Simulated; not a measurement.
Run report: AgSnCl$_{2}$, geometry relaxation

The run: geometry relaxation of AgSnCl$_{2}$ (4 atoms in the cell). Method and program: DFT PBE, scalar-relativistic, plane waves, PAW, no spin polarisation.

The structure was made by a generator, so it may or may not be a known phase. Figures and captions count atoms from 1; the log counts them from 0 in places.

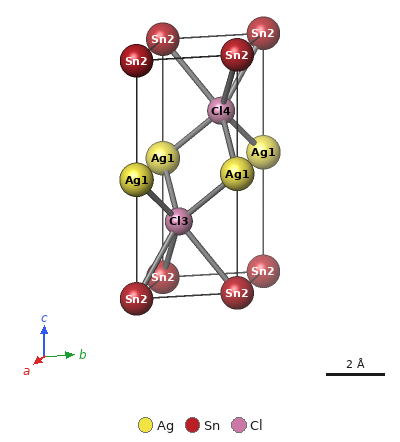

The structure as given in the input (ball-and-stick view of the cell of the calculation, seen slightly off an axis; atoms are numbered from 1 in the order of the input).

The input:
```yaml
crystal:
  lattice:
    - [3.6149692048, 0.0, 0.0]
    - [-1.8074846024, 3.1306551653, 0.0]
    - [0.0, 0.0, 8.4354616229]
  atoms:
    - { symbol: Ag, position: [0.0, 0.0, 0.5] }
    - { symbol: Sn, position: [0.0, 0.0, 0.0] }
    - { symbol: Cl, position: [0.6666666667, 0.3333333333, 0.2868643437] }
    - { symbol: Cl, position: [0.3333333333, 0.6666666667, 0.7131356563] }
basis:
  ecutwfc: 420
kpoints:
  mp_grid: { grid: [12, 12, 6] }
hamiltonian:
  xc: pbe
scf:
  occupations: { method: fermi_dirac, width: 0.15 }
output:
  forces: true
  stress: true
  eigenvalues: true
relax:
  adjacent_minimum: "off"
  f_tol: 0.001
  max_steps: 60
  cell: { stress_tol: 0.01 }
```

Launched with:
```bash
dft run input.yaml --threads 1 --pin off --max-ram 2560MiB --backend cpu --events-out ev --progress --plain --runs-dir out
```

Log:
```
band count auto-derived: 30 (N_el = 47.0; filled up to band 24; 29 by the electrons, moments and atoms)
Engine: dft, aarch64-unknown-linux-gnu
Pseudopotentials: kind: paw
Pseudopotential: Ag, paw, valence charge 19, recommended cutoff 420 eV (normal), Ag.paw
Pseudopotential: Sn, paw, valence charge 14, recommended cutoff 420 eV (normal), Sn.paw
Pseudopotential: Cl, paw, valence charge 7, recommended cutoff 420 eV (normal), Cl.paw
Functional definition: PBE
  parameter kappa = 0.804
  parameter beta = 0.06672455060314922
  exchange = pbe_x(kappa = kappa, mu = beta*pi^2/3)
  correlation = pbe_c(beta = beta)
Crystal: 4 atoms, lattice volume = 95.466 Å³
Basis set: ecut = 420 eV, 1853 PW (Γ), exchange–correlation on 50×50×120 points (8 copies of the dense FFT grid, shifted against one another)
Bands: 30, of which v1, the nominal top of the filled ones, is band 24 counted from 1 (23 counted from 0)
Symmetry: 12 space group operations
Space group: P-3m1 (ITA 164), of the structure as read, at distance tolerance 4.6e-5 Å
k-points: 100 of 864
Non-local potential: Ag, projectors of the file, l = 0: 3, l = 1: 2, l = 2: 2, l = 3: 1
Non-local potential: Sn, projectors of the file, l = 0: 2, l = 1: 2, l = 2: 2, l = 3: 2
Non-local potential: Cl, projectors of the file, l = 0: 2, l = 1: 2, l = 2: 2
PAW form: soft (Blöchl's): semilocal exchange-correlation on the pseudo side does not see the compensation charge
PAW one-centre angular grid: Ag, 590 points (default); XC on 64 Gauss nodes
PAW one-centre angular grid: Sn, 590 points (default); XC on 64 Gauss nodes
PAW one-centre angular grid: Cl, 110 points (default); XC on 64 Gauss nodes
Initial density: superposition of atomic densities (neutral atoms: chi_scale 0, normalization atom), corrected by the library's trained network
Initial wavefunctions: pseudopotential atomic-orbital guess
Functional: x = pbe(κ = 0.804, μ = 0.2195149727645171), c = pbe(β = 0.06672455060314922)
SCF iter   1: F=—  HF=-15775.427747 eV  |F-HF|=—  |Δ(HF+E_count)|=         —  Δρ=1.80e-3  dr2=4.49e-3  ethr=1.77e-3  ⟨swp⟩=6.7  Hψ=12547  notcnv=0
preconditioner: auto → Kerker (q_TF=auto, 2.424 Å⁻¹)  [metal: Δε(μ)=0.079 eV  Ē_g=14.070 eV  σ=0.150 eV  W_gap=0.13  n_scr=24 (ndim 8)  ℏωp=23.7 eV  f_vac=0.004  D(μ)=0.93/eV (n_scr^D=2)]
SCF iter   2: F=—  HF=-15775.427522 eV  |F-HF|=—  |Δ(HF+E_count)|=   2.26e-4  Δρ=9.95e-4  dr2=1.52e-3  ethr=9.55e-6  ⟨swp⟩=2.0  Hψ=5114  notcnv=0
SCF iter   3: F=—  HF=-15775.427432 eV  |F-HF|=—  |Δ(HF+E_count)|=   8.93e-5  Δρ=2.54e-4  dr2=2.24e-4  ethr=3.22e-6  ⟨swp⟩=2.3  Hψ=4154  notcnv=0
SCF iter   4: F=—  HF=-15775.427403 eV  |F-HF|=—  |Δ(HF+E_count)|=   2.95e-5  Δρ=1.08e-4  dr2=3.37e-5  ethr=4.76e-7  ⟨swp⟩=1.7  Hψ=3711  notcnv=0
SCF iter   5: F=—  HF=-15775.427407 eV  |F-HF|=—  |Δ(HF+E_count)|=   4.22e-6  Δρ=7.55e-5  dr2=8.46e-6  ethr=7.17e-8  ⟨swp⟩=2.1  Hψ=5057  notcnv=0
SCF iter   6: F=—  HF=-15775.427406 eV  |F-HF|=—  |Δ(HF+E_count)|=   1.29e-6  Δρ=2.44e-5  dr2=9.30e-7  ethr=1.80e-8  ⟨swp⟩=2.0  Hψ=5146  notcnv=0
SCF iter   7: F=-15775.427406 eV  HF=-15775.427406 eV  |F-HF|=1.40e-9  |Δ(HF+E_count)|=   3.95e-7  Δρ=6.95e-6  dr2=8.89e-8  ethr=2.13e-10  ⟨swp⟩=4.2  Hψ=12544  notcnv=0
SCF 1 converged in 7 iterations: F = -15775.427406 eV  dr2 = 8.89e-8
  greatest PAW one-centre occupation: 1.000 electrons in one spin orbital (limit 2), on the Ag atom at site 0 (counted from 0), in its partial waves of l = 0
relax step   1: F+E_penalty+E_count = -15775.42740596 eV  Δ(F+E_penalty+E_count) = +0.000e0 eV  max|allowed force component| = 3.103e-3 eV/Å  Δτ_max = 0.0000 Å  P = +0.064 GPa  Ω = 95.466 Å³  (7 SCF iters, dr2 threshold 1.00e-7 eV, accepted)
Crystal: 4 atoms, lattice volume = 95.682 Å³
Initial density: handed on by an earlier stage of this run
Initial wavefunctions: those handed on with the density
iter 1 solved again at ethr=4.38e-8 eV; its pass at ethr=3.10e-3 eV (dr2=2.06e-5 eV) is discarded
SCF iter   1: F=—  HF=-15775.427567 eV  |F-HF|=—  |Δ(HF+E_count)|=         —  Δρ=1.24e-4  dr2=1.38e-5  ethr=4.38e-8  ⟨swp⟩=3.0  Hψ=16035  notcnv=0
preconditioner: auto → Kerker (q_TF=auto, 2.423 Å⁻¹)  [metal: Δε(μ)=0.077 eV  Ē_g=14.065 eV  σ=0.150 eV  W_gap=0.13  n_scr=24 (ndim 8)  ℏωp=23.7 eV  f_vac=0.004  D(μ)=0.95/eV (n_scr^D=2)]
SCF iter   2: F=—  HF=-15775.427570 eV  |F-HF|=—  |Δ(HF+E_count)|=   3.58e-6  Δρ=6.93e-5  dr2=5.86e-6  ethr=2.93e-8  ⟨swp⟩=1.0  Hψ=3000  notcnv=0
SCF iter   3: F=—  HF=-15775.427570 eV  |F-HF|=—  |Δ(HF+E_count)|=   7.73e-7  Δρ=1.61e-5  dr2=1.06e-6  ethr=1.25e-8  ⟨swp⟩=2.3  Hψ=4433  notcnv=0
SCF iter   4: F=—  HF=-15775.427570 eV  |F-HF|=—  |Δ(HF+E_count)|=   1.37e-7  Δρ=8.74e-6  dr2=2.97e-7  ethr=2.25e-9  ⟨swp⟩=1.1  Hψ=3105  notcnv=0
SCF iter   5: F=—  HF=-15775.427569 eV  |F-HF|=—  |Δ(HF+E_count)|=   5.87e-8  Δρ=3.82e-6  dr2=3.64e-8  ethr=6.33e-10  ⟨swp⟩=2.6  Hψ=4681  notcnv=0
SCF iter   6: F=-15775.427569 eV  HF=-15775.427569 eV  |F-HF|=8.31e-10  |Δ(HF+E_count)|=   2.30e-9  Δρ=1.28e-6  dr2=3.21e-9  ethr=7.69e-11  ⟨swp⟩=4.1  Hψ=9457  notcnv=0
SCF 2 converged in 6 iterations: F = -15775.427569 eV  dr2 = 3.21e-9
relax step   2: F+E_penalty+E_count = -15775.42756948 eV  Δ(F+E_penalty+E_count) = -1.635e-4 eV  max|allowed force component| = 4.557e-3 eV/Å  Δτ_max = 0.0002 Å  P = +0.011 GPa  Ω = 95.682 Å³  energy of the carried Pulay correction = -3.398e-5 eV  (6 SCF iters, dr2 threshold 3.61e-8 eV, accepted)
Crystal: 4 atoms, lattice volume = 95.786 Å³
iter 1 solved again at ethr=2.19e-8 eV; its pass at ethr=3.10e-3 eV (dr2=1.03e-5 eV) is discarded
SCF iter   1: F=—  HF=-15775.427565 eV  |F-HF|=—  |Δ(HF+E_count)|=         —  Δρ=8.19e-5  dr2=8.66e-6  ethr=2.19e-8  ⟨swp⟩=3.0  Hψ=15998  notcnv=0
preconditioner: auto → Kerker (q_TF=auto, 2.423 Å⁻¹)  [metal: Δε(μ)=0.076 eV  Ē_g=14.061 eV  σ=0.150 eV  W_gap=0.13  n_scr=24 (ndim 8)  ℏωp=23.7 eV  f_vac=0.005  D(μ)=0.96/eV (n_scr^D=2)]
SCF iter   2: F=—  HF=-15775.427579 eV  |F-HF|=—  |Δ(HF+E_count)|=   1.44e-5  Δρ=4.63e-5  dr2=3.34e-6  ethr=1.84e-8  ⟨swp⟩=1.0  Hψ=3000  notcnv=0
SCF iter   3: F=—  HF=-15775.427581 eV  |F-HF|=—  |Δ(HF+E_count)|=   1.69e-6  Δρ=8.41e-6  dr2=1.81e-7  ethr=7.11e-9  ⟨swp⟩=2.0  Hψ=4115  notcnv=0
SCF iter   4: F=—  HF=-15775.427581 eV  |F-HF|=—  |Δ(HF+E_count)|=   1.66e-8  Δρ=4.85e-6  dr2=4.37e-8  ethr=3.86e-10  ⟨swp⟩=2.5  Hψ=4807  notcnv=0
SCF iter   5: F=—  HF=-15775.427581 eV  |F-HF|=—  |Δ(HF+E_count)|=   4.20e-9  Δρ=1.98e-6  dr2=1.05e-8  ethr=9.30e-11  ⟨swp⟩=2.0  Hψ=5175  notcnv=0
SCF iter   6: F=-15775.427581 eV  HF=-15775.427581 eV  |F-HF|=1.44e-10  |Δ(HF+E_count)|=  7.66e-10  Δρ=7.13e-7  dr2=7.97e-10  ethr=4.02e-12  ⟨swp⟩=3.0  Hψ=11231  notcnv=0
SCF 3 converged in 6 iterations: F = -15775.427581 eV  dr2 = 7.97e-10
relax step   3: F+E_penalty+E_count = -15775.42758079 eV  Δ(F+E_penalty+E_count) = -1.131e-5 eV  max|allowed force component| = 1.026e-3 eV/Å  Δτ_max = 0.0016 Å  P = -0.009 GPa  Ω = 95.786 Å³  energy of the carried Pulay correction = -5.015e-5 eV  (6 SCF iters, dr2 threshold 1.89e-9 eV, accepted)
Crystal: 4 atoms, lattice volume = 95.774 Å³
iter 1 solved again at ethr=1.47e-9 eV; its pass at ethr=3.10e-3 eV (dr2=6.93e-7 eV) is discarded
SCF iter   1: F=—  HF=-15775.427579 eV  |F-HF|=—  |Δ(HF+E_count)|=         —  Δρ=1.36e-5  dr2=6.85e-7  ethr=1.47e-9  ⟨swp⟩=2.6  Hψ=14588  notcnv=0
preconditioner: auto → Kerker (q_TF=auto, 2.423 Å⁻¹)  [metal: Δε(μ)=0.076 eV  Ē_g=14.062 eV  σ=0.150 eV  W_gap=0.13  n_scr=24 (ndim 8)  ℏωp=23.7 eV  f_vac=0.005  D(μ)=0.96/eV (n_scr^D=2)]
SCF iter   2: F=—  HF=-15775.427584 eV  |F-HF|=—  |Δ(HF+E_count)|=   4.78e-6  Δρ=8.08e-6  dr2=3.41e-7  ethr=1.46e-9  ⟨swp⟩=1.0  Hψ=3000  notcnv=0
SCF iter   3: F=—  HF=-15775.427584 eV  |F-HF|=—  |Δ(HF+E_count)|=   6.21e-8  Δρ=2.44e-6  dr2=5.14e-8  ethr=7.25e-10  ⟨swp⟩=1.2  Hψ=3025  notcnv=0
SCF iter   4: F=—  HF=-15775.427584 eV  |F-HF|=—  |Δ(HF+E_count)|=   1.02e-8  Δρ=1.67e-6  dr2=5.47e-9  ethr=1.09e-10  ⟨swp⟩=1.9  Hψ=3463  notcnv=0
SCF iter   5: F=—  HF=-15775.427584 eV  |F-HF|=—  |Δ(HF+E_count)|=  8.79e-10  Δρ=8.34e-7  dr2=9.48e-10  ethr=1.16e-11  ⟨swp⟩=2.0  Hψ=5206  notcnv=0
SCF iter   6: F=-15775.427584 eV  HF=-15775.427584 eV  |F-HF|=3.64e-12  |Δ(HF+E_count)|=  1.02e-10  Δρ=2.37e-7  dr2=5.86e-11  ethr=1.29e-12  ⟨swp⟩=4.1  Hψ=9413  notcnv=0
SCF 4 converged in 6 iterations: F = -15775.427584 eV  dr2 = 5.86e-11
relax step   4: F+E_penalty+E_count = -15775.42758368 eV  Δ(F+E_penalty+E_count) = -2.888e-6 eV  max|allowed force component| = 2.362e-4 eV/Å  Δτ_max = 0.0002 Å  P = -0.001 GPa  Ω = 95.774 Å³  energy of the carried Pulay correction = -4.829e-5 eV  (6 SCF iters, dr2 threshold 6.07e-10 eV, accepted)
Initial wavefunctions: pseudopotential atomic-orbital guess (no wavefunctions were taken with the density)
iter 1 solved again at ethr=4.97e-8 eV; its pass at ethr=3.10e-3 eV (dr2=2.34e-5 eV) is discarded
SCF iter   1: F=—  HF=-15775.427620 eV  |F-HF|=—  |Δ(HF+E_count)|=         —  Δρ=8.53e-6  dr2=8.16e-9  ethr=4.97e-8  ⟨swp⟩=4.1  Hψ=21630  notcnv=0
SCF iter   2: F=—  HF=-15775.427631 eV  |F-HF|=—  |Δ(HF+E_count)|=   1.13e-5  Δρ=4.30e-6  dr2=2.28e-9  ethr=1.74e-11  ⟨swp⟩=2.8  Hψ=5815  notcnv=0
SCF iter   3: F=—  HF=-15775.427631 eV  |F-HF|=—  |Δ(HF+E_count)|=   1.01e-7  Δρ=1.15e-6  dr2=1.61e-10  ethr=4.84e-12  ⟨swp⟩=2.6  Hψ=5089  notcnv=0
SCF iter   4: F=—  HF=-15775.427631 eV  |F-HF|=—  |Δ(HF+E_count)|=   6.36e-9  Δρ=8.35e-8  dr2=8.92e-12  ethr=1.00e-12  ⟨swp⟩=2.6  Hψ=5328  notcnv=0
SCF iter   5: F=—  HF=-15775.427631 eV  |F-HF|=—  |Δ(HF+E_count)|=  5.46e-12  Δρ=3.48e-8  dr2=4.46e-12  ethr=1.00e-12  ⟨swp⟩=6.4  Hψ=13205  notcnv=0
SCF iter   6: F=-15775.427631 eV  HF=-15775.427631 eV  |F-HF|=3.64e-12  |Δ(HF+E_count)|=  5.46e-12  Δρ=1.23e-8  dr2=1.15e-12  ethr=1.00e-12  ⟨swp⟩=4.0  Hψ=11613  notcnv=0
SCF 5 converged in 6 iterations: F = -15775.427631 eV  dr2 = 1.15e-12
relax step   5: F+E_penalty+E_count = -15775.42763120 eV  Δ(F+E_penalty+E_count) = -4.752e-5 eV  max|allowed force component| = 2.322e-4 eV/Å  Δτ_max = 0.0000 Å  P = -0.001 GPa  Ω = 95.774 Å³  stress off target by 8.94e-4 GPa  SCF on the basis re-selected at this cell (its energy is not comparable with the rows above)  (6 SCF iters)
```

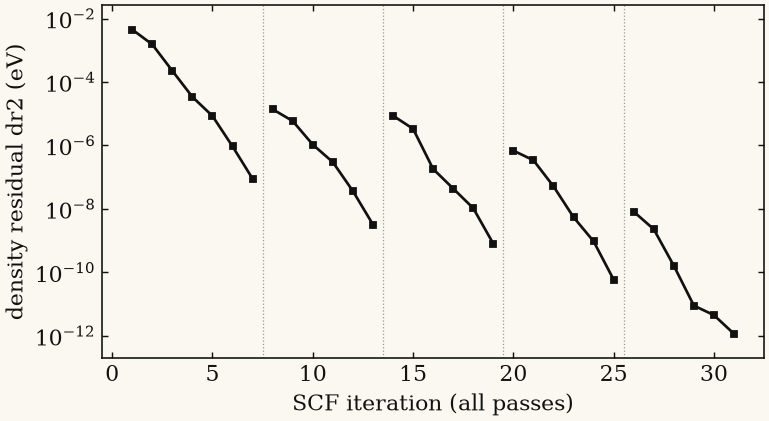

Convergence of the self-consistent field: density residual dr2 against the SCF iteration. The dotted lines part the SCF passes of the relaxation: geometry steps, rejected trials and re-solves on a re-selected basis. The 5 passes take 6 to 7 iterations each, 31 in all.

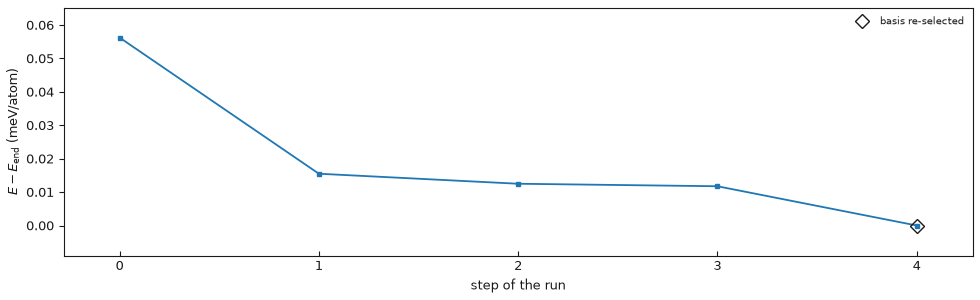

Progress of the relaxation, step by step (the first geometry is step 0 here and step 1 in the log). The atoms keep their places relative to the cell (all moves are under 0.005 Å). The volume changes by +0.3 %, with a = b 3.615 → 3.625 Å (+0.3 %), c 8.435 → 8.415 Å (−0.2 %). The space group stays P-3m1 (No. 164). After 3 geometry steps the energy has fallen by next to nothing (0.0 meV per atom). The largest force component goes from 0.0031 to 0.00023 eV/Å. Pressure: 0.06 GPa at the start and 0.00 GPa at the end. A last SCF at the same geometry on a re-selected plane-wave basis shifts the energy by next to nothing (0.0 meV per atom).

```
basis re-selected at this cell: Δ(F+E_penalty+E_count) = -4.752e-5 eV, ΔP = -0.000 GPa vs the last step (what re-selecting the basis moved, of the pressure what is left beyond the Pulay correction that the steps carried, after the strain that the cell walked since its last selection, with what the two solves' SCF thresholds leave and, on support functions, any second-order correction that the steps lacked; it is no measure of the basis error at this ecutwfc). This SCF's stress stands 8.94e-4 GPa from its target on what of the cell is left free (relax.cell.stress_tol is 1.00e-2 GPa) and its largest allowed force component is 2.32e-4 eV/Å (relax.f_tol is 1.00e-3 eV/Å): within both
SCF converged after 6 iterations
Free energy (F): -15775.427631 eV
Harris-Foulkes:  -15775.427631 eV  (|F-HF|=3.64e-12)
Internal energy: -15775.356532 eV  (E = F + TS)
E sigma→0 (E₀):  -15775.392082 eV
Entropy (-TS):   -0.071099 eV (-17.775 meV/atom)
Fermi energy:    7.945141 eV
--- Per-component energies (eV) ---
  E_band       = -499.565379
  E_kinetic    = 1033.314481
  E_local      = -4892.142503  (includes V_loc(G=0)·N_el)
  E_nonlocal   = 107.787888
  E_hartree    = 2291.008986
  E_xc         = -779.556960
  E_vxc        = -571.623812  (∫ρ·V_xc dr)
  E_paw        = -9356.076456  (= ΣΔE_a)
  E_vpaw       = -758.919933  (= ΣTr[D̂ρ^β])
  E_aug_tail   = 0.000502  (compensation charges beyond the density's cutoff)
  E_ewald      = -4179.692469
  E_smearing   = -0.071099  (= −TS)
  E_closure    = 0.000000  (closes the sum)
  Σ components = -15775.427631   (vs F -15775.427631, Δ=0.00e0)
--- Forces (eV/Å), atoms counted from 1 ---
  atom   1  Ag     0.00000000     0.00000000     0.00000000
  atom   2  Sn     0.00000000     0.00000000     0.00000000
  atom   3  Cl    -0.00000000     0.00000000     0.00023220
  atom   4  Cl     0.00000000    -0.00000000    -0.00023220
  max |Σ_I F_I| component: 9.25e-18 eV/Å
--- Stress (GPa, compression-positive) ---
       -0.000894      -0.000000       0.000000
        0.000000      -0.000894      -0.000000
        0.000000       0.000000      -0.000383
  P = ⅓ Tr σ = -0.0007 GPa (-0.007 kbar)
--- Band table (eV; the first three rows and the last of 100) ---
  k-point 0: bands = ["-82.5651", "-46.1022", "-46.1022", "-46.0814", "-14.0303", "-13.9572", "-13.9572", "-13.9171", "-13.9171", "-7.7697", "-7.5497", "-0.6914", "3.3814", "3.5743", "3.9597", "3.9597", "4.9322", "4.9322", "5.0825", "5.5475", "5.5475", "6.6146", "6.6146", "9.6209", "10.6627", "13.0726", "13.0726", "14.1157", "15.1688", "17.2960"]
  k-point 1: bands = ["-82.5651", "-46.1022", "-46.1022", "-46.0814", "-14.0303", "-13.9572", "-13.9572", "-13.9171", "-13.9171", "-7.7599", "-7.5610", "-0.6600", "2.8608", "3.9588", "3.9588", "4.1578", "4.9321", "4.9321", "5.0952", "5.5517", "5.5517", "6.6111", "6.6111", "9.1537", "11.1238", "13.0749", "13.0749", "13.8568", "15.4007", "17.0929"]
  k-point 2: bands = ["-82.5651", "-46.1022", "-46.1022", "-46.0814", "-14.0303", "-13.9572", "-13.9572", "-13.9171", "-13.9171", "-7.7358", "-7.5880", "-0.5930", "2.4282", "3.9570", "3.9570", "4.7025", "4.9317", "4.9317", "5.1697", "5.5602", "5.5602", "6.6040", "6.6040", "8.5035", "11.8086", "13.0796", "13.0796", "13.3622", "15.7866", "16.8708"]
  k-point 99: bands = ["-82.5648", "-46.1070", "-46.1070", "-46.0805", "-13.9875", "-13.9802", "-13.9802", "-13.8836", "-13.8836", "-7.1404", "-7.1404", "1.8382", "2.9727", "3.2212", "3.2212", "3.3075", "3.3075", "4.8153", "5.1916", "5.1916", "5.3804", "6.3251", "6.3251", "7.7428", "7.7428", "9.9195", "12.7618", "14.3532", "14.3532", "16.1485"]
--- Relaxed structure (4 steps of the walk, 4 accepted, 1 SCFs on fresh bases) ---
  F+E_penalty+E_count = -15775.42763120 eV   max|allowed force component| = 2.322e-4 eV/Å   (the final SCF, on the basis selected at the relaxed cell)
  cell:  # Å, volume = 95.7736 Å³
    - [3.6250922403339345, 0.0, 1.9821697659718864e-19]
    - [-1.8125461201669673, 3.139421971191031, -9.910848829859432e-20]
    - [4.625355305546511e-19, -1.7055955275826834e-33, 8.415447704273799]
  atoms:
    - { symbol: Ag, position: [-3.611118645726067e-35, -6.023679723001174e-35, 0.5] }
    - { symbol: Sn, position: [-3.046525098630775e-35, -6.023679723001174e-35, 1.2049601813679072e-20] }
    - { symbol: Cl, position: [0.6666666666666667, 0.33333333333333337, 0.2871061977476179] }
    - { symbol: Cl, position: [0.33333333333333337, 0.6666666666666669, 0.7128938022523822] }
```

Trajectory as extended XYZ (Å, eV, eV/Å), 5 frames, from step=1 to step=5:
```
4
Lattice="3.6150 0.0000 0.0000 -1.8075 3.1307 0.0000 0.0000 0.0000 8.4355" Properties=species:S:1:pos:R:3:forces:R:3 step=1 energy=-15775.42741 pressure_GPa=0.06
Ag    0.0000    0.0000    4.2177    0.0000   0.0000   0.0000
Sn    0.0000    0.0000    0.0000    0.0000   0.0000   0.0000
Cl    1.8075    1.0436    2.4198    0.0000   0.0000  -0.0031
Cl    0.0000    2.0871    6.0156    0.0000   0.0000   0.0031
4
Lattice="3.6218 0.0000 0.0000 -1.8109 3.1366 0.0000 0.0000 0.0000 8.4226" Properties=species:S:1:pos:R:3:forces:R:3 step=2 energy=-15775.42757 pressure_GPa=0.01
Ag    0.0000    0.0000    4.2113    0.0000   0.0000   0.0000
Sn    0.0000    0.0000    0.0000    0.0000   0.0000   0.0000
Cl    1.8109    1.0455    2.4164    0.0000   0.0000   0.0046
Cl    0.0000    2.0911    6.0063    0.0000   0.0000  -0.0046
4
Lattice="3.6250 0.0000 0.0000 -1.8125 3.1393 0.0000 0.0000 0.0000 8.4170" Properties=species:S:1:pos:R:3:forces:R:3 step=3 energy=-15775.42758 pressure_GPa=-0.01
Ag    0.0000    0.0000    4.2085    0.0000   0.0000   0.0000
Sn    0.0000    0.0000    0.0000    0.0000   0.0000   0.0000
Cl    1.8125    1.0464    2.4163    0.0000   0.0000   0.0010
Cl    0.0000    2.0929    6.0007    0.0000   0.0000  -0.0010
4
Lattice="3.6251 0.0000 0.0000 -1.8125 3.1394 0.0000 0.0000 0.0000 8.4154" Properties=species:S:1:pos:R:3:forces:R:3 step=4 energy=-15775.42758 pressure_GPa=-0.00
Ag    0.0000    0.0000    4.2077    0.0000   0.0000   0.0000
Sn    0.0000    0.0000    0.0000    0.0000   0.0000   0.0000
Cl    1.8125    1.0465    2.4161    0.0000   0.0000   0.0002
Cl    0.0000    2.0929    5.9993    0.0000   0.0000  -0.0002
4
Lattice="3.6251 0.0000 0.0000 -1.8125 3.1394 0.0000 0.0000 0.0000 8.4154" Properties=species:S:1:pos:R:3:forces:R:3 step=5 energy=-15775.42763 pressure_GPa=-0.00
Ag    0.0000    0.0000    4.2077    0.0000   0.0000   0.0000
Sn    0.0000    0.0000    0.0000    0.0000   0.0000   0.0000
Cl    1.8125    1.0465    2.4161    0.0000   0.0000   0.0002
Cl    0.0000    2.0929    5.9993    0.0000   0.0000  -0.0002
```

Results in brief:

```tsv
quantity	value
outcome	converged
space group (tolerance 0.01 Å)	P-3m1 (164)
electrons treated	47
free energy	−15775.4276 eV
Fermi energy	7.945 eV
gap on the k-point mesh	none (metallic)
pressure	0.00 GPa
final volume	95.77 Å³
largest force (length of the vector) at the end	under 0.001 eV/Å
final cell	a = 3.625 Å, b = 3.625 Å, c = 8.415 Å, α = 90.00°, β = 90.00°, γ = 120.00°
hardware	1 thread of Arm Neoverse V2, 24 GiB of memory available, shared host
wall time	69 s
peak memory	0.51 GiB
```

Remarks:

The cell holds an odd number of electrons but the run has no spin polarisation, so it comes out as a metal.
